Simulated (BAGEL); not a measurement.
# One shape, several levels: C2H2F2Si (SMILES C#C[SiH](F)F)

Wanted: a comparison of 4 runs (HF/6-31G*, B3LYP/6-31G*, PBE0/6-31G*, RI-MP2/6-31G*) of C2H2F2Si. 

The results are computed with BAGEL 1.2.2.

20 further runs of the same task are left out: 20 set aside as unsound or not needed.

### 1 The molecule

The species is C2H2F2Si (7 atoms), meant as a singlet with charge 0. As SMILES, `C#C[SiH](F)F`. The coordinates come from a PBE0-D4/def2-TZVP relaxation.

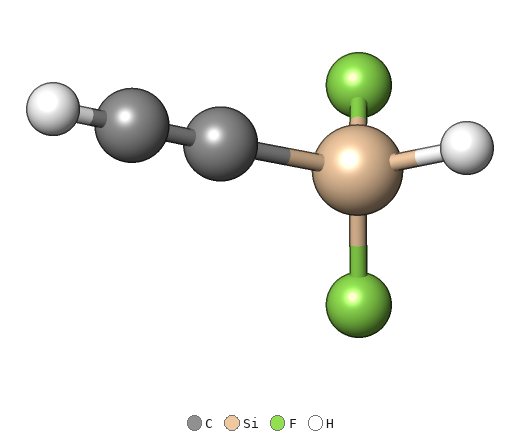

Viewed from a chosen angle; carbon grey, silicon light orange, fluorine green, hydrogen white.

### 2 The energy at HF/6-31G(d) (density fitting with qzvpp-jkfit, spherical functions) (run 1)

Contents of job.json:

```json
{ "bagel": [

{
  "title": "molecule",
  "basis": "6-31gs.json",
  "df_basis": "qzvpp-jkfit",
  "angstrom": true,
  "geometry": [
    { "atom": "C", "xyz": [       0.018800,       0.918500,       1.732500 ] },
    { "atom": "C", "xyz": [      -0.002200,       0.352300,       0.669000 ] },
    { "atom": "Si", "xyz": [       0.043800,      -0.502700,      -0.922800 ] },
    { "atom": "F", "xyz": [      -0.825500,      -1.820800,      -0.828400 ] },
    { "atom": "F", "xyz": [      -0.609800,       0.422400,      -2.027000 ] },
    { "atom": "H", "xyz": [       0.030200,       1.420300,       2.673700 ] },
    { "atom": "H", "xyz": [       1.406000,      -0.858000,      -1.342700 ] }
  ]
},

{ "title": "hf" },

{ "title": "print", "file": "orbitals.molden", "orbitals": true }

]}
```

The basis set 6-31G* is read from a file made from the Basis Set Exchange's data (not shown).

The run is started by

```bash
$ BAGEL_NUM_THREADS=1 BAGEL job.json > job.out
```

Standard output:

```text
* using 1 threads per process

  ===============================================================
  ===============================================================

  *** Geometry ***

  { "atom" : "C", "xyz" : [      0.035527,      1.735713,      3.273951 ] },
  { "atom" : "C", "xyz" : [     -0.004157,      0.665751,      1.264227 ] },
  { "atom" : "Si", "xyz" : [      0.082770,     -0.949965,     -1.743839 ] },
  { "atom" : "F", "xyz" : [     -1.559969,     -3.440813,     -1.565449 ] },
  { "atom" : "F", "xyz" : [     -1.152355,      0.798220,     -3.830475 ] },
  { "atom" : "H", "xyz" : [      0.057070,      2.683978,      5.052561 ] },
  { "atom" : "H", "xyz" : [      2.656955,     -1.621385,     -2.537335 ] },

  Number of auxiliary basis functions:      468

  Since a DF basis is specified, we compute 2- and 3-index integrals:
    o Being stored without compression. Storage requirement is 0.023 GB

  Number of basis functions:       78
  Number of electrons      :       46

    * METHOD: MOLECULE                             0.22

  *** RHF ***

  === Nuclear Repulsion ===
   210.9345430132

      * DIIS with orbital gradients will be used.

  === RHF iteration (6-31gs.json) ===
      0       -564.53288898          0.02283457           0.05
      1       -564.69805751          0.01321721           0.05
      2       -564.76968268          0.00165859           0.05
[... 11 lines of this table left out ...]
     14       -564.77113371          0.00000001           0.05
    * SCF iteration converged.

    * Permanent dipole moment:
           (   -0.546411,    -0.345447,    -0.745300) a.u.

    * METHOD: HF                                   0.94

    * METHOD: PRINT                                0.02

  ===============================================================
```

Run time: 1.3 s. Hardware: 1 thread of Arm Neoverse V1, shared host; peak memory 0.11 GiB.

### 3 A single-point energy at B3LYP/6-31G(d) (density fitting with qzvpp-jkfit, spherical functions) (run 2)

Contents of input.json:

```json
{ "bagel": [

{
  "title": "molecule",
  "basis": "6-31gs.json",
  "df_basis": "qzvpp-jkfit",
  "angstrom": true,
  "geometry": [
    { "atom": "C", "xyz": [    0.018800,    0.918500,    1.732500 ] },
    { "atom": "C", "xyz": [   -0.002200,    0.352300,    0.669000 ] },
    { "atom": "Si", "xyz": [    0.043800,   -0.502700,   -0.922800 ] },
    { "atom": "F", "xyz": [   -0.825500,   -1.820800,   -0.828400 ] },
    { "atom": "F", "xyz": [   -0.609800,    0.422400,   -2.027000 ] },
    { "atom": "H", "xyz": [    0.030200,    1.420300,    2.673700 ] },
    { "atom": "H", "xyz": [    1.406000,   -0.858000,   -1.342700 ] }
  ]
},
{ "title": "ks", "xc_func": "b3lyp" },
{ "title": "print", "file": "orbitals.molden", "orbitals": true }

]}
```

The basis set 6-31G* is read from a file made from the Basis Set Exchange's data (not shown).

The run is started by

```bash
$ BAGEL_NUM_THREADS=1 BAGEL input.json > input.out
```

Standard output:

```text
* using 1 threads per process

  ===============================================================
  ===============================================================

  *** Geometry ***

[... 20 lines left out ...]
    * Removing 11710 points whose weight is below 1.00e-10
[... 2 lines left out ...]
  === Nuclear Repulsion ===
   210.9345430132

       - DIIS with orbital gradients will be used.

  === KS iteration (b3lyp / 6-31gs.json) ===
      0       -520.71775955          0.13274423           0.32
      1       -314.40422590          0.21233975           0.29
      2       -432.10320419          0.15753102           0.30
[... 15 lines of this table left out ...]
     18       -566.64452734          0.00000001           0.28
    * SCF iteration converged.

    * Permanent dipole moment:
           (   -0.449621,    -0.306408,    -0.654751) a.u.

    * METHOD: KS                                   5.89

    * METHOD: PRINT                                0.02

  ===============================================================
```

Wall time 6.3 s (1 thread of Arm Neoverse V1, shared host); peak memory 0.36 GiB.

Run 3 isn't shown in full; the table further down has it.

### 4 A single-point energy at RI-MP2/6-31G(d) (density fitting with qzvpp-jkfit, spherical functions) (run 4)

Contents of calc.json:

```json
{ "bagel": [

{
  "title": "molecule",
  "basis": "6-31gs.json",
  "df_basis": "qzvpp-jkfit",
  "angstrom": "true",
  "geometry": [
    { "atom": "C", "xyz": [    0.018800,    0.918500,    1.732500 ] },
    { "atom": "C", "xyz": [   -0.002200,    0.352300,    0.669000 ] },
    { "atom": "Si", "xyz": [    0.043800,   -0.502700,   -0.922800 ] },
    { "atom": "F", "xyz": [   -0.825500,   -1.820800,   -0.828400 ] },
    { "atom": "F", "xyz": [   -0.609800,    0.422400,   -2.027000 ] },
    { "atom": "H", "xyz": [    0.030200,    1.420300,    2.673700 ] },
    { "atom": "H", "xyz": [    1.406000,   -0.858000,   -1.342700 ] }
  ]
},
{
  "title": "hf"
},
{
  "title": "mp2",
  "ncore": 9
}

]}
```

The basis set 6-31G* is read from a file made from the Basis Set Exchange's data (not shown).

The run is started by

```bash
$ BAGEL_NUM_THREADS=1 BAGEL calc.json > calc.out
```

Standard output:

```text
* using 1 threads per process

  ===============================================================
  ===============================================================

  *** Geometry ***

[... 31 lines left out ...]
    * SCF iteration converged.
[... 1 line left out ...]
    * Permanent dipole moment:
[... 2 lines left out ...]
    * METHOD: HF                                   0.96

  *** RHF ***

  === Nuclear Repulsion ===
   210.9345430132

      * DIIS with orbital gradients will be used.

  === RHF iteration (6-31gs.json) ===
      0       -564.77113371          0.00000000           0.05
    * SCF iteration converged.

    * Permanent dipole moment:
           (   -0.546411,    -0.345447,    -0.745300) a.u.

  === DF-MP2 calculation ===

    * freezing 9 orbitals
    * 3-index integral transformation done
    * assembly done

      MP2 correlation energy:   -0.6614018358      0.04

      MP2 total energy:       -565.4325355485

    * METHOD: MP2                                  0.16

  ===============================================================
```

Run time: 1.5 s. Hardware: 1 thread of Arm Neoverse V1, shared host; peak memory 0.11 GiB.

### 5 The series

```tsv
run	level	frozen core orbitals	energy (Eh)	dipole moment (D)	HOMO energy (eV)	LUMO energy (eV)	wall time
1	HF/6-31G* (density fitting with qzvpp-jkfit, spherical functions)	–	-564.771134	2.51	-11.52	3.37	1.3 s
2	B3LYP/6-31G* (density fitting with qzvpp-jkfit, spherical functions)	–	-566.644527	2.16	-8.36	-0.51	6.3 s
3	PBE0/6-31G* (density fitting with qzvpp-jkfit, spherical functions)	–	-566.217049	2.20	-8.69	-0.35	6.3 s
4	RI-MP2/6-31G* (density fitting with qzvpp-jkfit, spherical functions)	9	-565.432536	–	–	–	1.5 s
```

### 6 What came out

| quantity | value |
| --- | --- |
| run 4: total energy | -565.43254 Eh |
| run 4: correlation energy (9 core orbitals frozen) | -661.4 mEh |

In words: Over runs 1, 2, 3 the dipole moment (its size) runs from 2.16 D (B3LYP/6-31G*) to 2.51 D (HF/6-31G*). Over runs 1, 2, 3 the HOMO–LUMO gap runs from 7.85 eV (B3LYP/6-31G*) to 14.89 eV (HF/6-31G*). Exact exchange widens orbital gaps. Totals of different functionals can't be ranked against each other. All runs together took 15 s, the longest 6.3 s.
